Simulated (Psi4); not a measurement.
## Run report: GeH$_{3}$Cl, single-point calculation

The run: single-point calculation of GeH$_{3}$Cl, SMILES [Cl][GeH3]. Method and program: HF/cc-pVTZ, RHF (Psi4 1.11).

The geometry comes from this level: PBE0-D4/def2-TZVP.

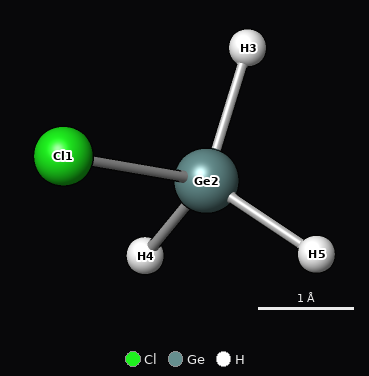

**Figure 1.** The input geometry (ball-and-stick view, seen at a tilt; atoms are numbered from 1 in the order of the input). Sticks mark near contacts. Bond lengths as drawn: Cl–Ge 2.16 Å and Ge–H 1.53 Å.

Input (job.py):
```python
import psi4

psi4.set_memory(1600000000)
psi4.set_num_threads(1)
psi4.set_output_file('run.log', False)

mol = psi4.geometry("""
0 1
Cl    -1.875800    -0.025100     0.641300
Ge     0.161800    -0.013900    -0.060600
H      0.160400     0.656200    -1.438100
H      0.619000    -1.473700    -0.140600
H      0.984500     0.782900     0.956700
symmetry c1
""")

psi4.set_options({
    'basis': 'cc-pVTZ',
    'scf_type': 'df',
    'scf_initial_accelerator': 'none',
})

e_tot, wfn = psi4.energy('scf', return_wfn=True)
print('E =', round(e_tot, 9))
```

Launch command:
```bash
python job.py
```

What the program printed:
```
:18:17:09,17 INFO     [psi4.driver.task_planner:259] PLANNING Atomic:  keywords={'SCF_INITIAL_ACCELERATOR': 'NONE', 'SCF_TYPE': 'DF', 'function_kwargs': {}}
:18:17:09,21 INFO     [psi4.driver.driver:531] Compute energy(): method=scf, basis=cc-pvtz, molecule=default, nre=176.39382192094783

    h
    h
    h

    -----------------------------------------------------------------------

    Memory:     1.5 GiB
    Threads:    1
                ecpint, einsums, f̶o̶r̶t̶e̶, gauxc, gcp, g̶d̶m̶a̶, geometric, g̶p̶u̶_̶d̶f̶c̶c̶,
                i̶n̶t̶e̶g̶r̶a̶t̶o̶r̶x̶x̶, i̶p̶i̶, libefp, m̶d̶i̶, m̶p̶2̶d̶, m̶r̶c̶c̶, ooo,
                o̶p̶e̶n̶f̶e̶r̶m̶i̶o̶n̶p̶s̶i̶4̶, pcmsolver, p̶s̶i̶4̶f̶o̶c̶k̶c̶i̶, p̶s̶i̶x̶a̶s̶,
                p̶y̶e̶i̶n̶s̶u̶m̶s̶, r̶e̶s̶p̶, s̶i̶m̶i̶n̶t̶, s̶n̶s̶m̶p̶2̶,
                v̶2̶r̶d̶m̶_̶c̶a̶s̶s̶c̶f̶

   => Loading Basis Set <=

    Name: CC-PVTZ
    Role: ORBITAL
    Keyword: BASIS

         ---------------------------------------------------------
                                   SCF
                              RHF Reference
                        1 Threads,   1525 MiB Core
         ---------------------------------------------------------

  ==> Geometry <==

    Molecular point group: c1
    Full point group: C1

    Geometry (in Angstrom), charge = 0, multiplicity = 1:

       Center              X                  Y                   Z               Mass
    ------------   -----------------  -----------------  -----------------  -----------------
         CL          -1.412438366614    -0.007764350384     0.486546249779    34.968852682000
         GE           0.625161633386     0.003435649616    -0.215353750221    73.921177761000
         H            0.623761633386     0.673535649616    -1.592853750221     1.007825032230
         H            1.082361633386    -1.456364350384    -0.295353750221     1.007825032230
         H            1.447861633386     0.800235649616     0.801946249779     1.007825032230

  Running in c1 symmetry.

  Rotational constants: A =      2.60130  B =      0.14366  C =      0.14366 [cm^-1]
  Rotational constants: A =  77984.95348  B =   4306.94868  C =   4306.93937 [MHz]
  Nuclear repulsion =  176.393821920947829

  Charge       = 0
  Multiplicity = 1
  Electrons    = 52
  Nalpha       = 26
  Nbeta        = 26

  ==> Algorithm <==

  SCF Algorithm Type is DF.
  DIIS enabled.
  MOM disabled.
  Fractional occupation disabled.
  Guess Type is SAD.
  Energy threshold   = 1.00e-06
  Density threshold  = 1.00e-06
  Integral threshold = 1.00e-12

  ==> Primary Basis <==

  Basis Set: CC-PVTZ
    Blend: CC-PVTZ
    Number of shells: 45
    Number of basis functions: 119
    Number of Cartesian functions: 133
    Spherical Harmonics?: true
    Max angular momentum: 3

   => Loading Basis Set <=

    Name: (CC-PVTZ AUX)
    Role: JKFIT
    Keyword: DF_BASIS_SCF

  ==> Integral Setup <==

  DFHelper Memory: AOs need 0.048 GiB; user supplied 1.118 GiB.
  SCF_SUBTYPE=INCORE selected. In-core MEM_DF algorithm will be used.
  Using in-core AOs.

  ==> MemDFJK: Density-Fitted J/K Matrices <==

    J tasked:                   Yes
    K tasked:                   Yes
    wK tasked:                   No
    Memory [MiB]:              1144
    Algorithm:                 Core
    Schwarz Cutoff:           1E-12
    Mask sparsity (%):       0.0000
    Fitting Condition:        1E-10

   => Auxiliary Basis Set <=

  Basis Set: (CC-PVTZ AUX)
    Blend: CC-PVTZ-JKFIT
    Number of shells: 118
    Number of basis functions: 418
    Number of Cartesian functions: 519
    Spherical Harmonics?: true
    Max angular momentum: 4

  Minimum eigenvalue in the overlap matrix is 2.2374856045E-03.
  Reciprocal condition number of the overlap matrix is 4.5219437149E-04.
    Using symmetric orthogonalization.

  ==> Pre-Iterations <==

  SCF Guess: Superposition of Atomic Densities via on-the-fly atomic UHF (no occupation information).

   -------------------------
    Irrep   Nso     Nmo
   -------------------------
     A        119     119
   -------------------------
    Total     119     119
   -------------------------

  ==> Iterations <==

                           Total Energy        Delta E     RMS |[F,P]|

   @DF-RHF iter SAD: -2532.65767369318337   -2.53266e+03   0.00000e+00
   @DF-RHF iter   1: -2535.68388122406213   -3.02621e+00   1.66734e-02 DIIS
   @DF-RHF iter   2: -2536.31424682211809   -6.30366e-01   1.24565e-02 DIIS
   @DF-RHF iter   3: -2536.70634423438514   -3.92097e-01   5.16957e-04 DIIS
   @DF-RHF iter   4: -2536.70969072747812   -3.34649e-03   1.39010e-04 DIIS
   @DF-RHF iter   5: -2536.70997042772706   -2.79700e-04   2.42533e-05 DIIS
   @DF-RHF iter   6: -2536.70998522966056   -1.48019e-05   6.98688e-06 DIIS
   @DF-RHF iter   7: -2536.70998624346657   -1.01381e-06   2.14835e-06 DIIS
   @DF-RHF iter   8: -2536.70998635199294   -1.08526e-07   5.05730e-07 DIIS
  Energy and wave function converged.

  ==> Post-Iterations <==

    Orbital Energies [Eh]
    ---------------------

    Doubly Occupied:

       1A   -405.266404     2A   -104.819239     3A    -52.172858
       4A    -46.260757     5A    -46.259747     6A    -46.259747
       7A    -10.545288     8A     -8.011827     9A     -8.010552
      10A     -8.010552    11A     -7.218654    12A     -5.195718
      13A     -5.192918    14A     -5.192918    15A     -1.672632
      16A     -1.669598    17A     -1.669598    18A     -1.664862
      19A     -1.664862    20A     -1.078716    21A     -0.739648
      22A     -0.518213    23A     -0.518203    24A     -0.506039
      25A     -0.442493    26A     -0.442488

    Virtual:

      27A      0.099587    28A      0.151807    29A      0.151822
      30A      0.153786    31A      0.259226    32A      0.259229
      33A      0.274533    34A      0.297353    35A      0.348831
      36A      0.348837    37A      0.404277    38A      0.404277
      39A      0.404303    40A      0.493736    41A      0.549502
      42A      0.549515    43A      0.597593    44A      0.597607
      45A      0.679198    46A      0.729946    47A      0.729949
      48A      0.790513    49A      0.795755    50A      0.798251
      51A      0.798268    52A      0.964565    53A      0.964589
      54A      0.980734    55A      1.187540    56A      1.214147
      57A      1.214160    58A      1.245473    59A      1.245479
      60A      1.322541    61A      1.360478    62A      1.360483
      63A      1.416907    64A      1.485791    65A      1.485797
      66A      1.516899    67A      1.516922    68A      1.524574
      69A      1.556733    70A      1.680528    71A      1.763846
      72A      1.763852    73A      2.012164    74A      2.012195
      75A      2.075766    76A      2.284900    77A      2.284900
      78A      2.343607    79A      2.343608    80A      2.375810
      81A      2.423125    82A      2.426579    83A      2.471642
      84A      2.471644    85A      2.624273    86A      2.624278
      87A      2.631751    88A      2.691977    89A      2.748793
      90A      2.748795    91A      3.057882    92A      3.057901
      93A      3.197851    94A      3.418915    95A      3.482365
      96A      3.482366    97A      3.610624    98A      3.612977
      99A      3.612983   100A      3.760508   101A      3.792354
     102A      3.792404   103A      3.927861   104A      3.927916
     105A      3.953862   106A      4.020640   107A      4.141783
     108A      4.141795   109A      4.186845   110A      4.235421
     111A      4.346331   112A      4.346341   113A      4.378503
     114A      4.462258   115A      4.462280   116A      4.986078
     117A      4.986116   118A      5.085219   119A      5.348288

    Final Occupation by Irrep:
              A
    DOCC [    26 ]
    NA   [    26 ]
    NB   [    26 ]

  @DF-RHF Final Energy: -2536.70998635199294

   => Energetics <=

    Nuclear Repulsion Energy =            176.3938219209478291
    One-Electron Energy =               -3884.1990252355813027
    Two-Electron Energy =                1171.0952169626405066
    Total Energy =                      -2536.7099863519933933

Computation Completed

Properties will be evaluated at   0.000000,   0.000000,   0.000000 [a0]

Properties computed using the SCF density matrix

 Multipole Moments:

 ------------------------------------------------------------------------------------
     Multipole            Electronic (a.u.)      Nuclear  (a.u.)        Total (a.u.)
 ------------------------------------------------------------------------------------

 L = 1.  Multiply by 2.5417464519 to convert [e a0] to [Debye]
 Dipole X            :          2.4123190           -1.6106042            0.8017148
 Dipole Y            :          0.0131482           -0.0087801            0.0043681
 Dipole Z            :         -0.8312838            0.5550220           -0.2762618
 Magnitude           :                                                    0.8479895

 ------------------------------------------------------------------------------------

	total time  =          4 seconds =       0.07 minutes
```

Standard output:
```
E = -2536.709986352
```

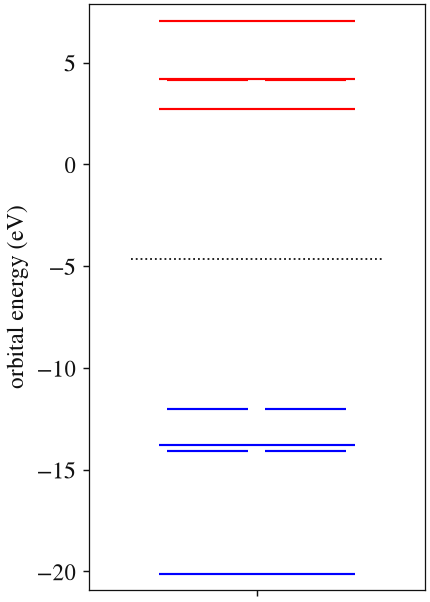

**Figure 2.** Orbital energies near the frontier; the dotted line parts filled from empty levels, and levels within 0.02 eV of each other stand side by side. Highest filled −12.04 eV, lowest empty 2.71 eV, 14.75 eV apart.

Summary:

- outcome: converged
- total energy: −2536.709986 hartree
- basis functions: 119
- HOMO: −12.04 eV
- LUMO: 2.71 eV
- dipole moment: 2.16 D
- hardware: 1 thread of Intel Xeon (Granite Rapids), 128 GiB of memory available, shared host
- wall time: 5.7 s
- peak memory: 0.62 GiB
